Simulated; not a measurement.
# BPdRu3: a trial structure relaxed, part 3 of 3

The task: take a trial cell of BPdRu3 to zero force and stress.

DFT PBE, scalar-relativistic, plane waves, PAW. The steps go on from the part before.

### Step 5. Final relaxation

The end of the coarse run is made exact in the group found at a tolerance of 0.06 Å and reduced to its primitive cell.

The input, input.yaml:

```yaml
crystal:
  lattice:
    - [4.6453469042, 0.0, 0.0]
    - [0.0, 4.6453469042, 0.0]
    - [0.0, 0.0, 4.6453469042]
  atoms:
    - { symbol: B, position: [0.0, 0.0, 0.0], spin: -0.28 }
    - { symbol: Ru, position: [0.0, 0.5, 0.5], spin: 1.7 }
    - { symbol: Ru, position: [0.5, 0.0, 0.5], spin: 1.7 }
    - { symbol: Ru, position: [0.5, 0.5, 0.0], spin: 1.7 }
    - { symbol: Pd, position: [0.5, 0.5, 0.5], spin: 0.6 }
basis:
  ecutwfc: 420
kpoints:
  mp_grid: { grid: [8, 8, 8] }
hamiltonian:
  xc: pbe
scf:
  occupations: { method: gaussian, width: 0.1 }
output:
  forces: true
  stress: true
  eigenvalues: true
  populations: true
magnetization:
  spin_polarized: true
relax:
  adjacent_minimum: "off"
  f_tol: 0.01
  max_steps: 80
  cell: { stress_tol: 0.05 }
```

Command:

```console
$ dft run input.yaml --threads 1 --pin off --max-ram 2560MiB --backend cpu --events-out ev --progress --plain --runs-dir out
```

The log of the run:

```text
Warning: RAYON_NUM_THREADS=1 ignored (pool sized by the plan → 1); use --threads N
Engine: dft, x86_64-unknown-linux-gnu
Pseudopotentials: kind: paw
Pseudopotential: B, paw, valence charge 3, recommended cutoff 420 eV (normal), B.paw
Pseudopotential: Ru, paw, valence charge 16, recommended cutoff 420 eV (normal), Ru.paw
Pseudopotential: Pd, paw, valence charge 18, recommended cutoff 420 eV (normal), Pd.paw
Functional definition: PBE
  parameter kappa = 0.804
  parameter beta = 0.06672455060314922
  exchange = pbe_x(kappa = kappa, mu = beta*pi^2/3)
  correlation = pbe_c(beta = beta)
Crystal: 5 atoms, lattice volume = 100.243 Å³
Basis set: ecut = 420 eV, 1935 PW (Γ), exchange–correlation on 64×64×64 points (8 copies of the dense FFT grid, shifted against one another)
Bands: 45, of which v1, the nominal top of the filled ones, is band 35 counted from 1 (34 counted from 0)
Symmetry: 48 space group operations
Space group: Pm-3m (ITA 221), of the structure as read, at distance tolerance 4.6e-5 Å
Magnetic group: BNS 221.92 (UNI 1594), of the structure as read, at distance tolerance 4.6e-5 Å
k-points: 35 of 512
Non-local potential: B, projectors of the file, l = 0: 2, l = 1: 2, l = 2: 1
Non-local potential: Ru, projectors of the file, l = 0: 3, l = 1: 2, l = 2: 2, l = 3: 1
Non-local potential: Pd, projectors of the file, l = 0: 2, l = 1: 2, l = 2: 2, l = 3: 1
PAW form: soft (Blöchl's): semilocal exchange-correlation on the pseudo side does not see the compensation charge
PAW one-centre angular grid: B, 110 points (default); XC on 64 Gauss nodes
PAW one-centre angular grid: Ru, 590 points (default); XC on 64 Gauss nodes
PAW one-centre angular grid: Pd, 590 points (default); XC on 64 Gauss nodes
Initial density: superposition of atomic densities (chi_scale 0.1, normalization cell)
Starting moments: Σ|m| = 5.98 μB on 5 of 5 sites
Initial wavefunctions: pseudopotential atomic-orbital guess
Functional: x = pbe(κ = 0.804, μ = 0.2195149727645171), c = pbe(β = 0.06672455060314922)
SCF iter   1: F=—  HF=-24754.654946 eV  |F-HF|=—  |Δ(HF+E_count)|=         —  Δρ=8.85e-2 (↑8.85e-2 ↓6.49e-2)  dr2=3.67e1  dr2_m=2.86e-1  M=3.799 μB ∫|m|=4.173 μB  β_m=0.30  ethr=3.10e-3  ⟨swp⟩=6.1  Hψ=10779  notcnv=0
Mixer restart at iter 1: flushing history
preconditioner: auto → Kerker (q_TF=auto, 2.564 Å⁻¹)  [metal: Δε(μ)=0.003 eV  Ē_g=5.122 eV  σ=0.100 eV  W_gap=0.02  n_scr=26 (ndim 8)  ℏωp=22.6 eV  f_vac=0.000  D(μ)=9.15/eV (n_scr^D=122)]
spin=Collinear: Kerker preconditioning applied to the charge; magnetization (m = ρ↑ − ρ↓) channel mixes plain (no charge-response kernel on spin).
SCF iter   2: F=—  HF=-24750.826917 eV  |F-HF|=—  |Δ(HF+E_count)|=    3.83e0  Δρ=2.49e-2 (↑2.11e-2 ↓2.49e-2)  dr2=1.63e0  dr2_m=9.77e-2  M=4.795 μB ∫|m|=5.239 μB  β_m=0.31  ethr=3.10e-3  ⟨swp⟩=2.9  Hψ=7134  notcnv=0  defer=129
SCF iter   3: F=—  HF=-24750.536161 eV  |F-HF|=—  |Δ(HF+E_count)|=   2.91e-1  Δρ=1.76e-2 (↑1.42e-2 ↓1.76e-2)  dr2=6.32e-1  dr2_m=6.61e-2  M=4.878 μB ∫|m|=5.346 μB  β_m=0.58  ethr=2.36e-3  ⟨swp⟩=2.0  Hψ=4174  notcnv=0  defer=131
SCF iter   4: F=—  HF=-24750.448666 eV  |F-HF|=—  |Δ(HF+E_count)|=   8.75e-2  Δρ=5.26e-3 (↑5.26e-3 ↓4.49e-3)  dr2=2.55e-2  dr2_m=1.29e-2  M=5.043 μB ∫|m|=5.611 μB  β_m=0.79  ethr=9.16e-4  ⟨swp⟩=2.0  Hψ=4716  notcnv=0  defer=139
SCF iter   5: F=—  HF=-24750.483834 eV  |F-HF|=—  |Δ(HF+E_count)|=         —  Δρ=4.43e-3 (↑3.94e-3 ↓4.43e-3)  dr2=4.13e-3  dr2_m=1.43e-2  M=5.325 μB ∫|m|=6.044 μB  β_m=0.79  ethr=3.69e-5  ⟨swp⟩=2.0  Hψ=5688  notcnv=0  defer=136
Mixer restart at iter 5: flushing history
SCF iter   6: F=—  HF=-24750.484592 eV  |F-HF|=—  |Δ(HF+E_count)|=   7.58e-4  Δρ=2.09e-3 (↑1.81e-3 ↓2.09e-3)  dr2=9.86e-4  dr2_m=2.99e-3  M=5.371 μB ∫|m|=6.129 μB  β_m=0.90  ethr=5.98e-6  ⟨swp⟩=2.1  Hψ=5173  notcnv=0  defer=138
SCF iter   7: F=—  HF=-24750.485280 eV  |F-HF|=—  |Δ(HF+E_count)|=   6.88e-4  Δρ=5.36e-4 (↑3.14e-4 ↓5.36e-4)  dr2=4.14e-4  dr2_m=7.17e-5  M=5.411 μB ∫|m|=6.206 μB  β_m=0.87  ethr=1.43e-6  ⟨swp⟩=2.0  Hψ=5534  notcnv=0  defer=140
SCF iter   8: F=—  HF=-24750.485219 eV  |F-HF|=—  |Δ(HF+E_count)|=   6.09e-5  Δρ=2.28e-4 (↑9.37e-5 ↓2.28e-4)  dr2=6.48e-5  dr2_m=1.07e-5  M=5.415 μB ∫|m|=6.215 μB  β_m=0.93  ethr=6.00e-7  ⟨swp⟩=2.0  Hψ=5287  notcnv=0  defer=140
SCF iter   9: F=—  HF=-24750.484489 eV  |F-HF|=—  |Δ(HF+E_count)|=   7.30e-4  Δρ=7.14e-5 (↑3.45e-5 ↓7.14e-5)  dr2=8.77e-6  dr2_m=9.47e-7  M=5.416 μB ∫|m|=6.216 μB  β_m=0.97  ethr=9.40e-8  ⟨swp⟩=2.1  Hψ=4588  notcnv=0  defer=140
SCF iter  10: F=—  HF=-24750.484490 eV  |F-HF|=—  |Δ(HF+E_count)|=   1.42e-6  Δρ=2.91e-5 (↑1.71e-5 ↓2.91e-5)  dr2=1.39e-6  dr2_m=1.55e-7  M=5.416 μB ∫|m|=6.217 μB  β_m=0.92  ethr=1.27e-8  ⟨swp⟩=2.0  Hψ=4939  notcnv=0  defer=140
SCF iter  11: F=—  HF=-24750.484490 eV  |F-HF|=—  |Δ(HF+E_count)|=   2.09e-7  Δρ=1.44e-5 (↑5.18e-6 ↓1.44e-5)  dr2=3.97e-7  dr2_m=3.37e-8  M=5.416 μB ∫|m|=6.217 μB  β_m=0.96  ethr=2.01e-9  ⟨swp⟩=2.3  Hψ=5267  notcnv=0  defer=140
SCF iter  12: F=—  HF=-24750.484490 eV  |F-HF|=—  |Δ(HF+E_count)|=   1.10e-7  Δρ=1.99e-6 (↑1.99e-6 ↓1.75e-6)  dr2=1.59e-8  dr2_m=7.81e-10  M=5.416 μB ∫|m|=6.218 μB  β_m=0.98  ethr=5.75e-10  ⟨swp⟩=2.0  Hψ=4495  notcnv=0  defer=140
SCF iter  13: F=-24750.484490 eV  HF=-24750.484490 eV  |F-HF|=1.20e-10  |Δ(HF+E_count)|=   3.62e-9  Δρ=7.56e-7 (↑4.59e-7 ↓7.56e-7)  dr2=9.63e-10  dr2_m=6.89e-11  M=5.416 μB ∫|m|=6.217 μB  ethr=2.31e-11  ⟨swp⟩=7.3  Hψ=11055  notcnv=0
SCF 1 converged in 13 iterations: F = -24750.484490 eV  dr2 = 9.63e-10
relax step   1: F+E_penalty+E_count = -24750.48449044 eV  Δ(F+E_penalty+E_count) = +0.000e0 eV  max|allowed force component| = 3.224e-28 eV/Å  Δτ_max = 0.0000 Å  P = +4.379 GPa  Ω = 100.243 Å³  (13 SCF iters, dr2 threshold 1.00e-7 eV, accepted)
[... 18 lines left out ...]
relax step   2: F+E_penalty+E_count = -24750.54066933 eV  Δ(F+E_penalty+E_count) = -5.618e-2 eV  max|allowed force component| = 6.490e-29 eV/Å  Δτ_max = 0.0000 Å  P = -0.483 GPa  Ω = 105.321 Å³  energy of the carried Pulay correction = -1.972e-3 eV  (9 SCF iters, dr2 threshold 5.00e-7 eV, accepted)
[... 11 lines left out ...]
relax step   3: F+E_penalty+E_count = -24750.54173326 eV  Δ(F+E_penalty+E_count) = -1.064e-3 eV  max|allowed force component| = 2.775e-29 eV/Å  Δτ_max = 0.0000 Å  P = -0.040 GPa  Ω = 104.794 Å³  energy of the carried Pulay correction = -1.772e-3 eV  (7 SCF iters, dr2 threshold 5.00e-7 eV, accepted)
[... 13 lines left out ...]
relax step   4: F+E_penalty+E_count = -24750.54334450 eV  Δ(F+E_penalty+E_count) = -1.611e-3 eV  max|allowed force component| = 1.830e-29 eV/Å  Δτ_max = 0.0000 Å  P = -0.049 GPa  Ω = 104.794 Å³  stress off target by 4.90e-2 GPa  SCF on the basis re-selected at this cell (its energy is not comparable with the rows above)  (9 SCF iters)
basis re-selected at this cell: Δ(F+E_penalty+E_count) = -1.611e-3 eV, ΔP = -0.009 GPa vs the last step (what re-selecting the basis moved, of the pressure what is left beyond the Pulay correction that the steps carried, after the strain that the cell walked since its last selection, with what the two solves' SCF thresholds leave and, on support functions, any second-order correction that the steps lacked; it is no measure of the basis error at this ecutwfc). This SCF's stress stands 4.90e-2 GPa from its target on what of the cell is left free (relax.cell.stress_tol is 5.00e-2 GPa) and its largest allowed force component is 1.83e-29 eV/Å (relax.f_tol is 1.00e-2 eV/Å): within both
SCF converged after 9 iterations
Magnetization: 5.5882 μB (37.2941 up, 31.7059 down)
Absolute magnetization: 6.4943 μB (∫|ρ↑−ρ↓|, with the PAW one-centre terms)
Spin contamination: 0.2188 ħ² per cell (⟨S²⟩ above its minimum at these occupations)
Per-site moments (μB) at R_I (Å): [(-0.3109929045166004, 1.3751634277941802), (1.5552907770705666, 0.9723873850330021), (1.5552907770705662, 0.9723873850330021), (1.5552907770705675, 0.9723873850330021), (0.5277222049467024, 0.9723873850330021)]
Free energy (F): -24750.543344 eV
Harris-Foulkes:  -24750.543344 eV  (|F-HF|=2.18e-11)
Internal energy: -24750.510573 eV  (E = F + TS)
E sigma→0 (E₀):  -24750.526959 eV
Entropy (-TS):   -0.032771 eV (-6.554 meV/atom)
Fermi energy:    11.065838 eV
--- Per-component energies (eV) ---
  E_band       = -1019.355071
  E_kinetic    = 2085.260802
  E_local      = -10289.874864  (includes V_loc(G=0)·N_el)
  E_nonlocal   = 1275.763912
  E_hartree    = 3931.612260
  E_xc         = -757.665405
  E_vxc        = -947.233944  (∫ρ·V_xc dr)
  E_paw        = -14217.030581  (= ΣΔE_a)
  E_vpaw       = -1006.495551  (= ΣTr[D̂ρ^β])
  E_aug_tail   = -0.000360  (compensation charges beyond the density's cutoff)
  E_ewald      = -6778.576338
  E_smearing   = -0.032771  (= −TS)
  E_closure    = -0.000000  (closes the sum)
  Σ components = -24750.543344   (vs F -24750.543344, Δ=0.00e0)
--- Forces (eV/Å), atoms counted from 1 ---
  atom   1  B     -0.00000000     0.00000000    -0.00000000
  atom   2  Ru     0.00000000     0.00000000    -0.00000000
  atom   3  Ru     0.00000000    -0.00000000     0.00000000
  atom   4  Ru    -0.00000000     0.00000000     0.00000000
  atom   5  Pd    -0.00000000    -0.00000000     0.00000000
  max |Σ_I F_I| component: 2.60e-29 eV/Å
--- Stress (GPa, compression-positive) ---
       -0.049014      -0.000000       0.000000
       -0.000000      -0.049014       0.000000
        0.000000       0.000000      -0.049014
  P = ⅓ Tr σ = -0.0490 GPa (-0.490 kbar)
--- Band table (eV; the first three rows and the last of 70) ---
  k-point 0 ↑: bands = ["-75.0069", "-61.9472", "-61.9407", "-61.9407", "-40.8100", "-40.8100", "-40.8100", "-32.1042", "-32.1042", "-32.1042", "-31.9202", "-31.9202", "-31.9202", "-31.9163", "-31.9163", "-31.9163", "4.3433", "4.5530", "4.5530", "4.9944", "4.9944", "4.9944", "6.0488", "8.5216", "8.5216", "9.5475", "9.5475", "9.5475", "10.4027", "10.4027", "10.4027", "10.6196", "10.7580", "10.7628", "10.7628", "10.7628", "11.2817", "11.2817", "11.2817", "12.1527", "12.1527", "15.2497", "15.2497", "15.2497", "17.5126"]
[... 3 lines left out ...]
--- Relaxed structure (3 steps of the walk, 3 accepted, 1 SCFs on fresh bases) ---
  F+E_penalty+E_count = -24750.54334450 eV   max|allowed force component| = 1.830e-29 eV/Å   (the final SCF, on the basis selected at the relaxed cell)
  cell:  # Å, volume = 104.7939 Å³
    - [4.714605503190313, 2.4074124304840444e-34, 2.5679065925163148e-34]
    - [-2.728400754548584e-34, 4.714605503190313, 1.2839532962581574e-34]
    - [2.5679065925163148e-34, 1.2839532962581574e-34, 4.714605503190313]
  atoms:
    - { symbol: B, position: [1.2161404993044726e-34, 1.1608613857036045e-34, 3.593142384320644e-35] }
    - { symbol: Ru, position: [-9.950240448878767e-35, 0.5, 0.5] }
    - { symbol: Ru, position: [0.5, 3.3167468163024797e-35, 0.5] }
    - { symbol: Ru, position: [0.5, 0.5, 2.2111645441971248e-35] }
    - { symbol: Pd, position: [0.5, 0.5, 0.5] }
--- Löwdin populations: 5 sites ---
  site symbol       q [e]    m [muB]
     0      B      3.4497    -0.4527
     1     Ru     16.0220     1.8750
     2     Ru     16.0220     1.8750
     3     Ru     16.0220     1.8750
     4     Pd     16.9257     0.4994
  spilling = 0.008096 (of n_electrons = 69.000000)
```

Run time: 2 min. Hardware: 1 thread of Intel Xeon at 2.70GHz, shared host; peak memory 0.58 GiB.

The steps of the relaxation:

| step | E - E(step 1) (eV/cell) | largest force component (eV/Å) | pressure (GPa) | volume (Å³) |
| --- | --- | --- | --- | --- |
| 1 | 0.0000 | 0.0000 | 4.38 | 100.24 |
| 2 | -0.0562 | 0.0000 | -0.48 | 105.32 |
| 3 | -0.0572 | 0.0000 | -0.04 | 104.79 |
| 4 | -0.0589 | 0.0000 | -0.05 | 104.79 |

Step 1 is the start. Step 4 repeats the geometry before it on a plane-wave basis chosen anew for that cell, so its energy need not be comparable with the rows above.

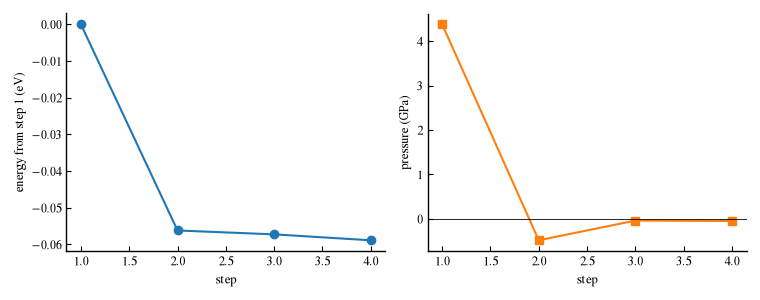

Energy and pressure along the relaxation.

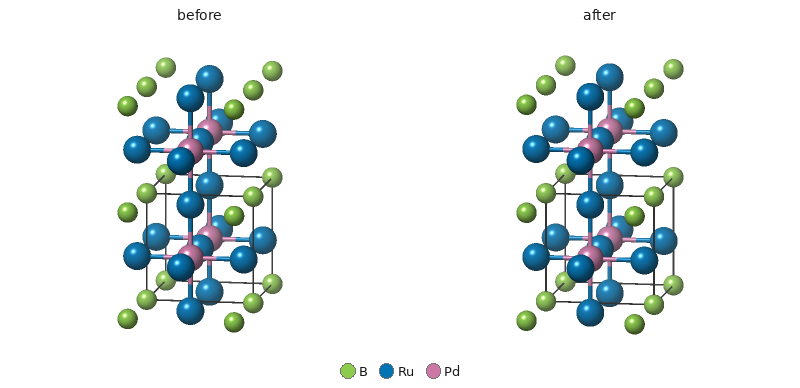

The structure before (left) and after (right) the relaxation, drawn at the same scale. The change is too small to see at this scale.

|  | before | after | change |
| --- | --- | --- | --- |
| a (Å) | 4.645 | 4.715 | +1.5 % |
| b (Å) | 4.645 | 4.715 | +1.5 % |
| c (Å) | 4.645 | 4.715 | +1.5 % |
| volume (Å³/atom) | 20.05 | 20.96 | +4.5 % |
| shortest distance (Å) | 2.323 | 2.357 | +1.5 % |
| space group (0.01 Å) | Pm-3m | Pm-3m | same |

Forces and stress were held to the start's 48 operations: a distortion of lower symmetry was not tested.

Site by site:

| atom | moment in the atom's sphere (μB) | Löwdin electrons |
| --- | --- | --- |
| B1 | -0.31 | 3.45 |
| Ru2 | 1.56 | 16.02 |
| Ru3 | 1.56 | 16.02 |
| Ru4 | 1.56 | 16.02 |
| Pd5 | 0.53 | 16.93 |

The Löwdin counts miss 0.56 of the 69 electrons, which the atomic orbitals do not span, so they are no charges.

### Step 6. A run with other settings

The input, input.yaml:

```yaml
crystal:
  lattice:
    - [4.7146055032, 0.0, 0.0]
    - [0.0, 4.7146055032, 0.0]
    - [0.0, 0.0, 4.7146055032]
  atoms:
    - { symbol: B, position: [0.0, 0.0, 0.0], spin: -0.28 }
    - { symbol: Ru, position: [0.0, 0.5, 0.5], spin: 1.7 }
    - { symbol: Ru, position: [0.5, 0.0, 0.5], spin: 1.7 }
    - { symbol: Ru, position: [0.5, 0.5, 0.0], spin: 1.7 }
    - { symbol: Pd, position: [0.5, 0.5, 0.5], spin: 0.6 }
basis:
  ecutwfc: 420
  ecutrho_ratio: 2
kpoints:
  mp_grid: { grid: [8, 8, 8] }
hamiltonian:
  xc: pbe
scf:
  occupations: { method: gaussian, width: 0.1 }
  max_iter: 100
output:
  forces: true
  eigenvalues: true
  stress: true
magnetization:
  spin_polarized: true
```

Command:

```console
$ dft run input.yaml --threads 1 --pin off --max-ram 2560MiB --backend cpu --events-out ev --progress --plain --runs-dir out
```

The log of the run (excerpt; [...] marks lines left out):

```text
Warning: basis.ecutrho_ratio = 2 (ecutrho = 840 eV) is below the records' recommended 1680 eV
settings of this run that can trade accuracy for cost: basis.ecutrho_ratio < 4. Do not mix this run's numbers with those of runs without the same settings; the input reference describes each key
Warning: RAYON_NUM_THREADS=1 ignored (pool sized by the plan → 1); use --threads N
[...]
[... 2 set-up lines as earlier in the session ...]
[...]
  atom   4  Ru     0.00000000    -0.00000000    -0.00000000
  atom   5  Pd     0.00000000     0.00000000     0.00000000
[...]
--- Stress (GPa, compression-positive) ---
       -0.027962      -0.000000      -0.000000
        0.000000      -0.027962       0.000000
       -0.000000       0.000000      -0.027962
  P = ⅓ Tr σ = -0.0280 GPa (-0.280 kbar)
--- Band table (eV; the first three rows and the last of 70) ---
[...]
settings of this run that can trade accuracy for cost: basis.ecutrho_ratio < 4. Do not mix this run's numbers with those of runs without the same settings; the input reference describes each key
```

Wall time 44 s (1 thread of Intel Xeon at 2.70GHz, shared host); peak memory 0.58 GiB.

### Step 7. Can this result be trusted?

The run converged and reported no error, with warnings (cutoff below recommended). Its log warns: «basis.ecutrho_ratio = 2 (ecutrho = 840 eV) is below the records' recommended 1680 eV»

In the input, basis.ecutrho_ratio is 2. What could go wrong: density grid too coarse. Here it did no harm, as the sound run's energy shows (within 1 meV an atom).

To undo it: delete basis.ecutrho_ratio (the default then holds).

| run | ending | energy change | pressure (GPa) | gap (eV) | abs. moment (μB) | force (eV/Å) | cycles | time |
| --- | --- | --- | --- | --- | --- | --- | --- | --- |
| step 5 | converged | 0 | 0.0 | 0.00 | 6.49 | 0.00 | - | 2 min |
| altered | converged | -0.3 meV/atom | 0.0 | 0.00 | 6.50 | 0.00 | 12 | 44 s |

Changing the numerical grids hardly moves the energy: -0.3 meV/atom.

### Step 8. What came out

What follows sums up all 3 parts. Changes of volume or cell count from the first structure of part 1.

| quantity | value |
| --- | --- |
| symmetry at the end (tolerance 0.05 Å) | space group Pm-3m (No. 221) |
| conventional cell | a = 4.715 Å, b = 4.715 Å, c = 4.715 Å, α = 90.00°, β = 90.00°, γ = 90.00° |
| volume | 20.96 Å³/atom |
| energy over the elements | +2.86 eV/atom |
| gap on the mesh | none (metal) |
| total moment | 5.59 μB/cell |

What this shows: The space group Pm-3m (No. 221) is kept, and the volume per atom grows by 81.4 % from the first guess. The formation energy is positive, so the separate elements lie lower. No finished test with a distortion of lower symmetry is shown, so the end may be a saddle point. Other magnetic orders were not searched.
